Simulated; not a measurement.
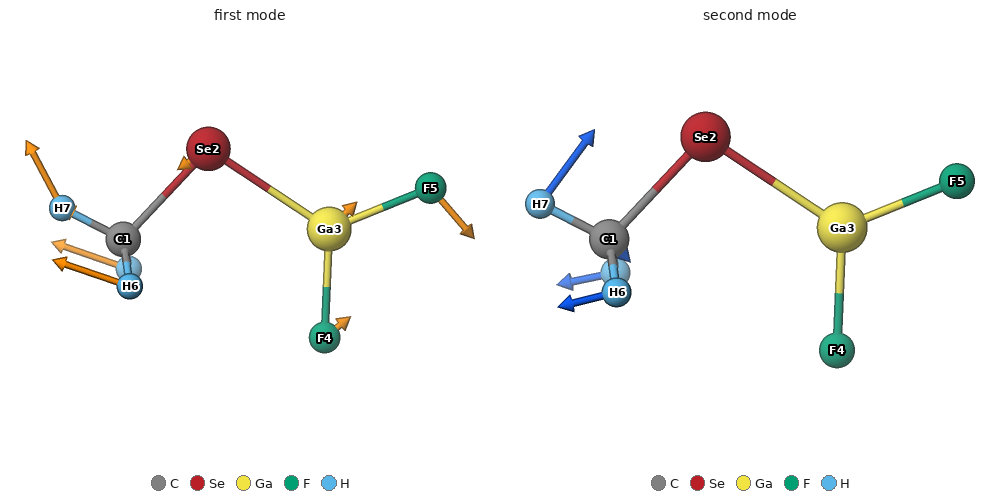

The system is CH₃F₂GaSe, SMILES C[Se][Ga]([F])[F]; the picture shows the reference structure; its two panels give the patterns of the first and the second mode as arrows. First axis: normal mode 5 (186 cm⁻¹). Second axis: normal mode 12 (1013 cm⁻¹). Nothing is relaxed (straight displacements along the two mass-weighted modes). The grid has 9 × 9 points. Points are written as (first, second). Energies: kJ/mol, counted from the lowest grid point. Theory: RHF/def2-SVP.

Its coordinates:

```
atom    x (Å)    y (Å)    z (Å)
   C  -0.8661  -0.6563   1.0052
  Se   0.7668   0.4407   1.1273
  Ga   1.1096   0.8285  -1.1088
   F   0.0415   0.1877  -2.3136
   F   2.4227   1.7622  -1.7351
   H  -0.6756  -1.5645   0.4428
   H  -1.1250  -0.9076   2.0302
   H  -1.6738  -0.0907   0.5521
```

Range: normal mode 5 (186 cm⁻¹) from −2.17 to 2.17 amu½·Å; normal mode 12 (1013 cm⁻¹) from −0.399 to 0.399 amu½·Å.

Predict the map.

The lowest grid point is at (0.00 amu½·Å, 0.000 amu½·Å). It is the only kind of minimum in the scanned range. The highest grid point, (−2.17 amu½·Å, −0.399 amu½·Å), lies 81.2 kJ/mol above the lowest.

```
second ↓, first →  −2.17  −1.63  −1.09  −0.54  0.00  0.54  1.09  1.63  2.17
            0.399   58.4   45.6   37.1   32.6  32.3  36.4  45.1  58.7  77.8
            0.299   46.0   32.8   23.7   18.6  17.5  20.4  27.6  39.6  56.6
            0.199   37.4   23.9   14.5    9.1   7.5   9.7  16.0  26.6  42.0
            0.100   32.4   18.6    9.1    3.6   1.8   3.7   9.4  19.1  33.3
            0.000   31.6   17.2    7.5    1.8   0.0   1.8   7.3  16.5  29.9
           −0.100   35.4   20.0    9.7    3.7   1.8   3.6   9.0  18.1  31.1
           −0.199   44.5   27.7   16.3    9.7   7.4   9.0  14.4  23.5  36.3
           −0.299   59.6   40.8   27.8   20.1  17.0  18.2  23.3  32.3  45.1
           −0.399   81.2   60.0   45.0   35.6  31.3  31.5  36.1  44.7  57.4
```

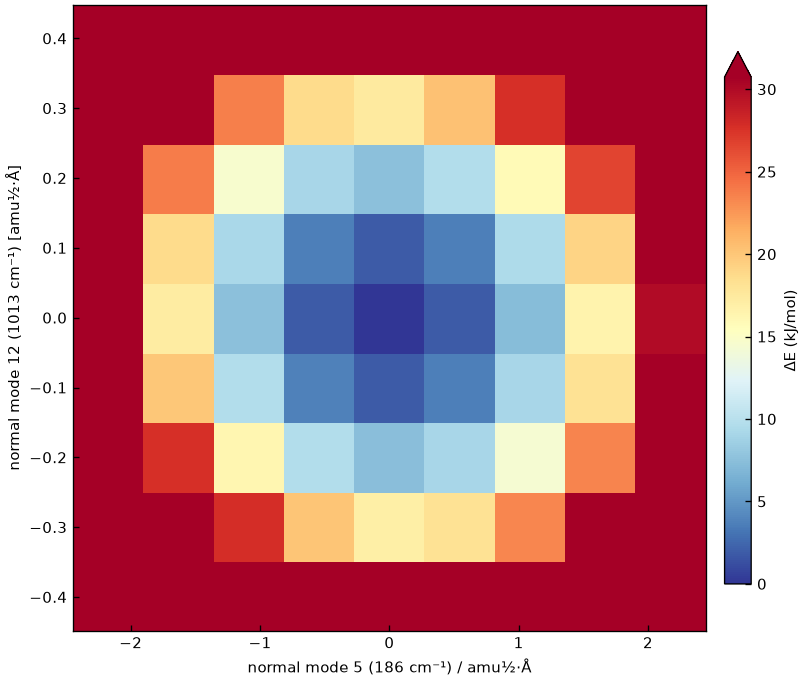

In the figure: one coloured cell a grid point, one colour for all values above the top of the scale.

Each point was launched as `dft run input.yaml --threads 1 --pin off --max-ram 2560MiB --backend cpu --events-out ev --progress --plain --runs-dir out`. Time for the 81 points that were run: 9.6 min on 1 thread of Arm Neoverse V2 (shared host).
